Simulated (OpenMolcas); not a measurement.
**CHFO (formyl fluoride), step by step**

Aim: a single-point energy (UHF/STO-3G), then a single-point energy (CASSCF(4,4)/STO-3G), then the energy (CASPT2(4,4)/STO-3G), then the energy (SC-NEVPT2(4,4)/STO-3G), then a single-point energy (MRCI(4,4)/STO-3G) of CHFO (formyl fluoride). 

Program for the calculation: OpenMolcas 26.06.

3 further runs of the same task are left out: 1 for a known fault of the program, 1 that didn't finish, 1 set aside as unsound or not needed.

### 1 The molecule

CHFO: 4 atoms, total charge 0, spin state singlet. SMILES: `O=CF`. The C2–F3 distance was set to 2.683 Å, away from the relaxed value. At this shape a bond of the SMILES string is far longer than usual.

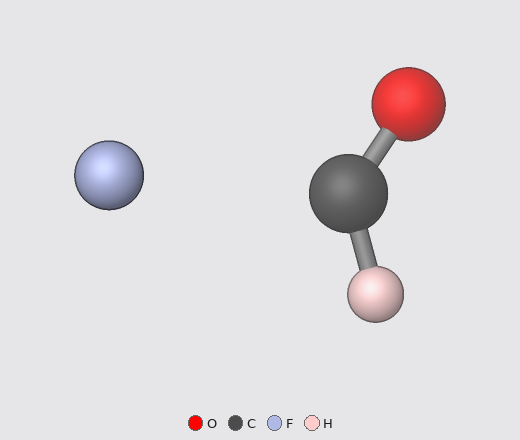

Viewed from a chosen angle; oxygen red, carbon dark grey, fluorine light blue, hydrogen pink.

### 2 The energy at UHF/STO-3G (run 1)

step1.inp

```
&gateway
  baslib
  $CurrDir
  coord
  4
  angstrom
  O       -1.523801       1.360241       1.034264
  C       -0.683861       1.237561       0.227214
  F        0.584370      -1.090860      -0.181350
  H       -0.279071       1.985731      -0.467276
  basis
  STO-3G
  group
  NoSym

&seward

&scf
  uhf
  scramble
  0.25
  prorbitals
  1 1
```

The basis set STO-3G is read from a file made from the Basis Set Exchange's data (not shown).

On the command line:

```
export MOLCAS_MEM=1860
pymolcas step1.inp > step1.log
```

The log of the run:

```text
--- Start Module: gateway ---
[...]
--- Stop Module: gateway /rc=_RC_ALL_IS_WELL_ ---
--- Start Module: seward ---
[...]
      Basis functions           16
--- Stop Module: seward /rc=_RC_ALL_IS_WELL_ ---
--- Start Module: scf ---
[...]
       Convergence after  41 Iterations
[...]
::    Total SCF energy                               -209.7194792615
[...]
      Total spin, S                                     0.6725819928
[...]
      Total electronic charge=   24.000000
      Total            charge=   -0.000000
[...]
      Dipole Moment (debye):
      Origin of the operator (angstrom)=   -0.4533    0.3726    0.3199
                   X=  7.2275E-01               Y=  4.8238E-01               Z= -9.1693E-01           Total=  1.2633E+00
      Quadrupole Moment (debye*angstrom):
[...]
--- Stop Module: scf /rc=_RC_ALL_IS_WELL_ ---
[...]
```

Run time: 2.3 s. Hardware: 1 thread of Arm Neoverse V1, shared host; peak memory 0.37 GiB.

### 3 The energy at CASSCF(4,4)/STO-3G (run 2)

step2.input

```
* CHFO CASSCF
&GATEWAY
BasLib=$CurrDir
Coord
4
angstrom
O       -1.523801       1.360241       1.034264
C       -0.683861       1.237561       0.227214
F        0.584370      -1.090860      -0.181350
H       -0.279071       1.985731      -0.467276
Basis=STO-3G
Group=NoSym
&SEWARD
&RASSCF
FileOrb=$CurrDir/step1.UnaOrb
Spin=1
Nactel=4 0 0
Inactive=10
Ras2=4
OrbListing=Nothing
```

The basis set STO-3G is read from a file made from the Basis Set Exchange's data (not shown).

On the command line:

```
export MOLCAS_MEM=1860
pymolcas step2.input > step2.log
```

The log of the run:

```text
--- Start Module: gateway ---
[...]
--- Stop Module: gateway /rc=_RC_ALL_IS_WELL_ ---
--- Start Module: seward ---
[...]
      Basis functions           16
--- Stop Module: seward /rc=_RC_ALL_IS_WELL_ ---
--- Start Module: rasscf ---
[...]
      Number of active orbitals                  4
[...]
      Spin quantum number                      0.0
[...]
      Active orbitals                            4
[...]
      Number of CSFs                            20
[...]
      Number of root(s) required                 1
[...]
      Convergence after 12 iterations
[...]
      printout of CI-coefficients larger than  0.05 for root  1
      energy=    -209.761760
      conf/sym  1111     Coeff  Weight
             1  2200  -0.75270 0.56655
             6  2020   0.61574 0.37913
            10  udud   0.06764 0.00457
            14  0202   0.17055 0.02909
            20  0022  -0.13903 0.01933
      Natural orbitals and occupation numbers for root  1
      sym 1:   1.897265   1.197181   0.802819   0.102735
      ************************************************************************************************************************
      *                                                    Final results                                                     *
[...]
::    RASSCF root number  1 Total energy:   -209.76175990
[...]
      Total electronic charge=   24.000000
      Total            charge=   -0.000000
[...]
      Dipole Moment (debye):
      Origin of the operator (angstrom)=   -0.4533    0.3726    0.3199
                   X=  5.9732E-01               Y=  4.9972E-01               Z= -7.9602E-01           Total=  1.1136E+00
      Quadrupole Moment (debye*angstrom):
[...]
--- Stop Module: rasscf /rc=_RC_ALL_IS_WELL_ ---
[...]
```

Wall time 1.7 s (1 thread of Arm Neoverse V1, shared host); peak memory 0.37 GiB.

### 4 A single-point energy at CASPT2(4,4)/STO-3G (run 3)

step3.inp

```
&GATEWAY
  BASLIB=$CurrDir
  COORD
  4
  angstrom
  O       -1.523801       1.360241       1.034264
  C       -0.683861       1.237561       0.227214
  F        0.584370      -1.090860      -0.181350
  H       -0.279071       1.985731      -0.467276
  BASIS=STO-3G
  GROUP=NoSym

&SEWARD

&RASSCF
  FILEORB=$CurrDir/step2.RasOrb
  SPIN=1
  NACTEL=4 0 0
  INACTIVE=10
  RAS2=4
  ORBLISTING=Nothing

&CASPT2
  IMAGINARY=0.1
  FROZEN=3
```

The basis set STO-3G is read from a file made from the Basis Set Exchange's data (not shown).

On the command line:

```
export MOLCAS_MEM=1860
pymolcas step3.inp > step3.log
```

The log of the run:

```text
--- Start Module: gateway ---
[...]
--- Stop Module: gateway /rc=_RC_ALL_IS_WELL_ ---
[...]
      Basis functions           16
[...]
--- Start Module: rasscf ---
[...]
      Number of active orbitals                  4
[...]
      Spin quantum number                      0.0
[...]
      Active orbitals                            4
[...]
      Number of CSFs                            20
[...]
      Number of root(s) required                 1
[...]
      Convergence after  4 iterations
[...]
      printout of CI-coefficients larger than  0.05 for root  1
      energy=    -209.761760
      conf/sym  1111     Coeff  Weight
             1  2200  -0.75269 0.56655
             6  2020   0.61573 0.37913
            10  udud   0.06766 0.00458
            14  0202   0.17056 0.02909
            20  0022  -0.13903 0.01933
      Natural orbitals and occupation numbers for root  1
      sym 1:   1.897253   1.197181   0.802819   0.102746
      ************************************************************************************************************************
      *                                                    Final results                                                     *
[...]
::    RASSCF root number  1 Total energy:   -209.76175994
[...]
      Total electronic charge=   24.000000
      Total            charge=   -0.000000
[...]
      Dipole Moment (debye):
      Origin of the operator (angstrom)=   -0.4533    0.3726    0.3199
                   X=  5.9754E-01               Y=  4.9958E-01               Z= -7.9620E-01           Total=  1.1138E+00
      Quadrupole Moment (debye*angstrom):
[...]
--- Stop Module: rasscf /rc=_RC_ALL_IS_WELL_ ---
--- Start Module: caspt2 ---
[...]
 ###    WARNING: User changed nr of frozen orbitals.                         ###
 ###############################################################################
[...]
      E2 (Variational):          -0.0719285211
      Total energy:            -209.8336884648
[...]
      Reference weight:           0.96788
[...]
::    CASPT2 Root  1     Total energy:   -209.83368846
[...]
--- Stop Module: caspt2 /rc=_RC_ALL_IS_WELL_ ---
[...]
```

Wall time 1.6 s (1 thread of Arm Neoverse V1, shared host); peak memory 0.37 GiB.

### 5 The energy at SC-NEVPT2(4,4)/STO-3G (run 4)

step4.inp

```
&GATEWAY
BasLib = $CurrDir
Coord
4
angstrom
O       -1.523801       1.360241       1.034264
C       -0.683861       1.237561       0.227214
F        0.584370      -1.090860      -0.181350
H       -0.279071       1.985731      -0.467276
Basis = STO-3G
Group = NoSym
&SEWARD
&RASSCF
FileOrb = $CurrDir/step2.RasOrb
Spin = 1
Nactel = 4 0 0
Inactive = 10
Ras2 = 4
OrbListing = Nothing
&CASPT2
SC-NEVPT2
Frozen = 3
```

The basis set STO-3G is read from a file made from the Basis Set Exchange's data (not shown).

On the command line:

```
export MOLCAS_MEM=1860
pymolcas step4.inp > step4.log
```

The log of the run:

```text
--- Start Module: gateway ---
[...]
--- Stop Module: gateway /rc=_RC_ALL_IS_WELL_ ---
[...]
      Basis functions           16
[...]
--- Start Module: rasscf ---
[...]
      Number of active orbitals                  4
[...]
      Spin quantum number                      0.0
[...]
      Active orbitals                            4
[...]
      Number of CSFs                            20
[...]
      Number of root(s) required                 1
[...]
      Convergence after  4 iterations
[...]
      printout of CI-coefficients larger than  0.05 for root  1
      energy=    -209.761760
      conf/sym  1111     Coeff  Weight
             1  2200  -0.75269 0.56655
             6  2020   0.61573 0.37913
            10  udud   0.06766 0.00458
            14  0202   0.17056 0.02909
            20  0022  -0.13903 0.01933
      Natural orbitals and occupation numbers for root  1
      sym 1:   1.897253   1.197181   0.802819   0.102746
      ************************************************************************************************************************
      *                                                    Final results                                                     *
[...]
::    RASSCF root number  1 Total energy:   -209.76175994
[...]
      Total electronic charge=   24.000000
      Total            charge=   -0.000000
[...]
      Dipole Moment (debye):
      Origin of the operator (angstrom)=   -0.4533    0.3726    0.3199
                   X=  5.9754E-01               Y=  4.9958E-01               Z= -7.9620E-01           Total=  1.1138E+00
      Quadrupole Moment (debye*angstrom):
[...]
--- Stop Module: rasscf /rc=_RC_ALL_IS_WELL_ ---
--- Start Module: caspt2 ---
[...]
 ###    WARNING: User changed nr of frozen orbitals.                         ###
 ###############################################################################
[...]
      E2 (Variational):          -0.0714134089
[...]
      E2 (Variational):          -0.0710652324
      Total energy:            -209.8328251761
[...]
      Reference weight:           0.96879
[...]
::    SC-NEVPT2 Root  1     Total energy:   -209.83282518
[...]
--- Stop Module: caspt2 /rc=_RC_ALL_IS_WELL_ ---
[...]
```

It took 1.6 s on 1 thread of Arm Neoverse V1, shared host; peak memory 0.37 GiB.

### 6 The energy at MRCI(4,4)/STO-3G (run 5)

step5.inp

```
&GATEWAY
 BasLib=$CurrDir
 Coord
 4
 angstrom
 O       -1.523801       1.360241       1.034264
 C       -0.683861       1.237561       0.227214
 F        0.584370      -1.090860      -0.181350
 H       -0.279071       1.985731      -0.467276
 Basis=STO-3G
 Group=NoSym

&SEWARD

&RASSCF
 FileOrb=$CurrDir/step2.RasOrb
 Spin=1
 Nactel=4 0 0
 Inactive=10
 Ras2=4
 OrbListing=Nothing

&MOTRA
 LumOrb
 Frozen=3

&GUGA
 Electrons=18
 Spin=1
 Inactive=7
 Active=4
 CIAll=1

&MRCI
 SDCI
```

The basis set STO-3G is read from a file made from the Basis Set Exchange's data (not shown).

On the command line:

```
export MOLCAS_MEM=1860
pymolcas step5.inp > step5.log
```

The log of the run:

```text
--- Start Module: gateway ---
[...]
--- Stop Module: gateway /rc=_RC_ALL_IS_WELL_ ---
[...]
      Basis functions           16
[...]
      Number of active orbitals                  4
[...]
      Spin quantum number                      0.0
[...]
      Active orbitals                            4
[...]
      Number of CSFs                            20
[...]
      Number of root(s) required                 1
[...]
      Convergence after  4 iterations
[...]
      printout of CI-coefficients larger than  0.05 for root  1
      energy=    -209.761760
      conf/sym  1111     Coeff  Weight
             1  2200  -0.75269 0.56655
             6  2020   0.61573 0.37913
            10  udud   0.06766 0.00458
            14  0202   0.17056 0.02909
            20  0022  -0.13903 0.01933
      Natural orbitals and occupation numbers for root  1
      sym 1:   1.897253   1.197181   0.802819   0.102746
      ************************************************************************************************************************
      *                                                    Final results                                                     *
[...]
::    RASSCF root number  1 Total energy:   -209.76175994
[...]
      Dipole Moment (debye):
      Origin of the operator (angstrom)=   -0.4533    0.3726    0.3199
                   X=  5.9754E-01               Y=  4.9958E-01               Z= -7.9620E-01           Total=  1.1138E+00
      Quadrupole Moment (debye*angstrom):
[...]
      *** WARNING: Default frozen orbitals is overwritten by user input.
      *** Default values:   3
[...]
--- Start Module: guga ---
[...]
--- Stop Module: guga /rc=_RC_ALL_IS_WELL_ ---
--- Start Module: mrci ---
[...]
       (But an ACPF correction will be computed)
       USE THE DEFAULT ACPF G-VALUE GFAC=  0.11111111111111110
[...]
                      CI ENERGY:  -209.85133032
[...]
                ACPF CORRECTION:    -0.00553479
[...]
      Total electronic charge=   24.000000
      Total            charge=    0.000000
[...]
     ACPF CORRECTION:     -0.00553479
[...]
  CI State   1     Total energy:   -209.85133032     QDav:     -0.00627511     QACPF:     -0.00553479
[...]
--- Stop Module: mrci /rc=_RC_ALL_IS_WELL_ ---
[...]
```

It took 3.6 s on 1 thread of Arm Neoverse V1, shared host; peak memory 0.37 GiB.

### 7 What came out

| quantity | value |
| --- | --- |
| run 1, UHF/STO-3G: total energy | -209.71948 Eh |
| run 1, UHF/STO-3G: dipole moment | 1.26 D |
| run 1, UHF/STO-3G: HOMO energy | -7.87 eV |
| run 1, UHF/STO-3G: LUMO energy | 7.67 eV |
| run 1, UHF/STO-3G: HOMO–LUMO gap | 15.54 eV |
| run 1, UHF/STO-3G: ⟨S²⟩ | 1.125 |
| run 2, CASSCF(4,4)/STO-3G: total energy | -209.76176 Eh |
| run 2, CASSCF(4,4)/STO-3G: dipole moment (CASSCF density) | 1.11 D |
| run 3, CASPT2(4,4)/STO-3G: total energy | -209.83369 Eh |
| run 3, CASPT2(4,4)/STO-3G: dipole moment (CASSCF density) | 1.11 D |
| run 4, SC-NEVPT2(4,4)/STO-3G: total energy | -209.83283 Eh |
| run 4, SC-NEVPT2(4,4)/STO-3G: dipole moment (CASSCF density) | 1.11 D |
| run 5, MRCI(4,4)/STO-3G: total energy | -209.85133 Eh |
| run 5, MRCI(4,4)/STO-3G: dipole moment (CASSCF density) | 1.11 D |

⟨S²⟩ (run 1, UHF/STO-3G) is 1.12 where a pure singlet has 0.00: the reference is spin-contaminated. Mulliken charges (run 1, UHF/STO-3G) run from -0.18 on O1 to +0.11 on C2. Mulliken charges (run 4, SC-NEVPT2(4,4)/STO-3G) of the CASSCF density run from -0.16 on O1 to +0.09 on C2. Mulliken charges (run 5, MRCI(4,4)/STO-3G) of the CASSCF density run from -0.16 on O1 to +0.09 on C2; they depend strongly on the basis.
